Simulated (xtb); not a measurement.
# C3H5FO (SMILES CO/C=C/F): GFN1-xTB

Wanted: a structure relaxation of C3H5FO. 

The results are computed with xtb 6.7.1 later snapshot.

5 further runs of the same task are left out: 5 set aside as unsound or not needed.

### Step 1. The structure to begin with

C3H5FO: 10 atoms, total charge 0, spin state singlet. SMILES: `CO/C=C/F`. All atoms were displaced at random from a relaxed shape. The run starts from this shape.

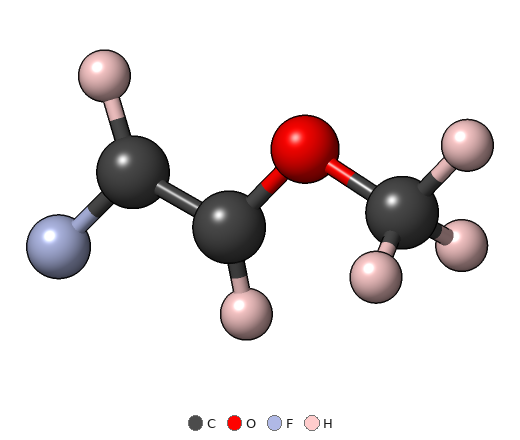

Viewed from a chosen angle; carbon dark grey, oxygen red, fluorine light blue, hydrogen pink.

### Step 2. A structure relaxation at GFN1-xTB

.CHRG

```
0
```

.UHF

```
0
```

start.xyz

```xyz
10
start
C     -0.942480    -0.576160     1.209830
O     -0.285520     0.500040     0.522720
C      0.231220     0.018010    -0.591450
C      1.010390     0.997520    -1.300260
F      1.641140     0.542170    -2.377000
H     -1.526900    -0.153560     2.161710
H     -1.654810    -1.102650     0.609900
H     -0.174200    -1.211160     1.720130
H      0.517910    -0.969840    -0.789560
H      1.067680     2.125110    -1.158960
```

Launch:

```sh
$ xtb start.xyz -o tight --gfn 1 -P 1 | tee run.log
```

The program printed:

```text
* xtb version 6.7.1
[...]
          :  # basis functions                  30          :
[...]
          :  # electrons                        30          :
[...]
          :  Hamiltonian                  GFN1-xTB          :
[...]
          :  net charge                          0          :
          :  unpaired electrons                  0          :
[...]
   *** convergence criteria satisfied after 10 iterations ***
[...]
   *** GEOMETRY OPTIMIZATION CONVERGED AFTER 10 ITERATIONS ***
[...]
   *** convergence criteria satisfied after 3 iterations ***
[...]
         ::                     SUMMARY                     ::
         :::::::::::::::::::::::::::::::::::::::::::::::::::::
         :: total energy             -18.842860852991 Eh    ::
         :: gradient norm              0.000518291206 Eh/a0 ::
         :: HOMO-LUMO gap              5.029487250894 eV    ::
         ::.................................................::
         :: SCC energy               -18.999924460145 Eh    ::
         :: -> electrostatic           0.050007061575 Eh    ::
         :: repulsion energy           0.159454247612 Eh    ::
         :: dispersion energy         -0.002390640458 Eh    ::
         :: halogen bond corr.         0.000000000000 Eh    ::
         :: add. restraining           0.000000000000 Eh    ::
         :: total charge               0.000000000000 e     ::
         :::::::::::::::::::::::::::::::::::::::::::::::::::::
[...]
        15        2.0000           -0.4140104             -11.2658 (HOMO)
        16                         -0.2291802              -6.2363 (LUMO)
[...]
     #   Z sym  total        # sym  WBO       # sym  WBO       # sym  WBO
 ---------------------------------------------------------------------------
     1   6      3.906 --     6      0.983     7      0.982     8      0.982
                             2      0.936
     2   8      2.126 --     3      1.022     1      0.936
     3   6      3.911 --     4      1.828     2      1.022     9      0.963
     4   6      3.846 --     3      1.828    10      0.966     5      0.937
     5   9      1.059 --     4      0.937
     6   1      1.015 --     1      0.983
     7   1      1.010 --     1      0.982
     8   1      1.010 --     1      0.982
     9   1      1.000 --     3      0.963
    10   1      1.007 --     4      0.966
 ---------------------------------------------------------------------------
[...]
          | TOTAL ENERGY              -18.842860852991 Eh   |
          | GRADIENT NORM               0.000518291206 Eh/α |
          | HOMO-LUMO GAP               5.029487250894 eV   |
           -------------------------------------------------
[...]
```

Standard error:

```text
normal termination of xtb
```

Wall time 0.075 s (1 thread of Arm Neoverse V1, shared host).

Steps, from the record of the run:

```csv
step,energy from the first frame kept (eV)
0,0.0000
1,-0.8195
2,-0.9393
3,-0.9596
4,-0.9636
5,-0.9645
6,-0.9647
7,-0.9648
8,-0.9648
9,-0.9649
```

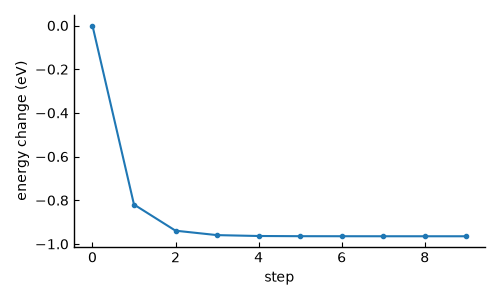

Energy along the run.

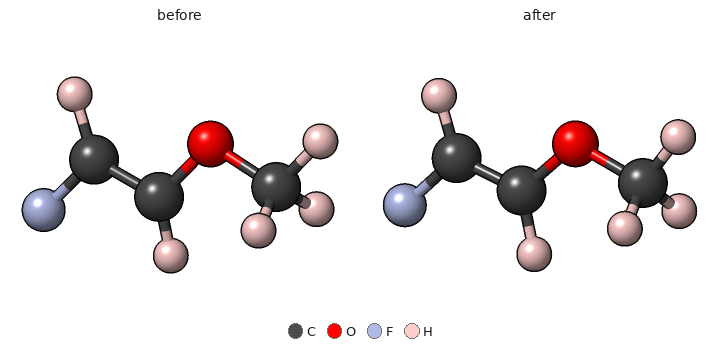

Before and after, at one scale.

After the run. Bond lengths: C1–O2 1.414 Å, O2–C3 1.366 Å, C3–C4 1.324 Å, C4–F5 1.343 Å, C1–H6 1.091 Å, C1–H7 1.097 Å, C1–H8 1.097 Å, C3–H9 1.088 Å, C4–H10 1.081 Å. Some angles: C1–O2–C3 116.9°, O2–C3–C4 120.3°, C3–C4–F5 119.1°, O2–C1–H6 106.6°, O2–C1–H7 111.2°, O2–C1–H8 111.2°, O2–C3–H9 117.6°, C4–C3–H9 122.1°, C3–C4–H10 127.5°, F5–C4–H10 113.5°.

### Step 3. Results

At GFN1-xTB:

| quantity | value |
| --- | --- |
| total energy at the end | -18.84286 Eh |
| dipole moment | 2.82 D |
| HOMO energy | -11.27 eV |
| LUMO energy | -6.24 eV |
| HOMO–LUMO gap | 5.03 eV |
| dispersion energy | -6.28 kJ/mol |

What this shows: At the final geometry: Bond lengths: C1–O2 1.414 Å, O2–C3 1.366 Å, C3–C4 1.324 Å, C4–F5 1.343 Å, C1–H6 1.091 Å, C1–H7 1.097 Å, C1–H8 1.097 Å, C3–H9 1.088 Å, C4–H10 1.081 Å. Some angles: C1–O2–C3 116.9°, O2–C3–C4 120.3°, C3–C4–F5 119.1°, O2–C1–H6 106.6°, O2–C1–H7 111.2°, O2–C1–H8 111.2°, O2–C3–H9 117.6°, C4–C3–H9 122.1°, C3–C4–H10 127.5°, F5–C4–H10 113.5°. The optimisation took 10 steps and changed the energy by -0.965 eV. Mulliken charges run from -0.42 on O2 to +0.18 on C3.
